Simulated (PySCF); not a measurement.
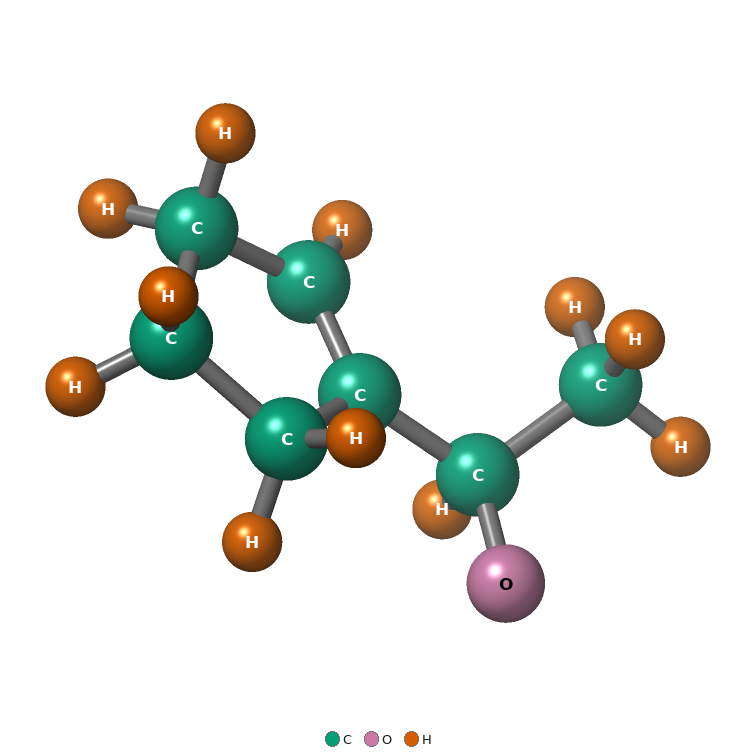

The species is neutral and a spin doublet. Computed geometry: GFN2-xTB optimisation. No frequency run is at hand to confirm it as a minimum. Level of theory: UKS B3LYP, pcH-1 on C H O, non-relativistic (PySCF 2.14.0).

Q: Estimate the isotropic g value.

A: 2.01679.

Q: Give the ⟨S²⟩ of the determinant at this level.

A: 0.755.

The run warned: orbitally degenerate or nearly so: second-order g, spin-orbit hyperfine and D do not apply.

The PySCF run behind this (19 atoms in its input) took 99 s of wall time on one thread of Arm Neoverse V1, with a peak memory of 0.98 GiB. The host was shared with other jobs, which can slow a run.
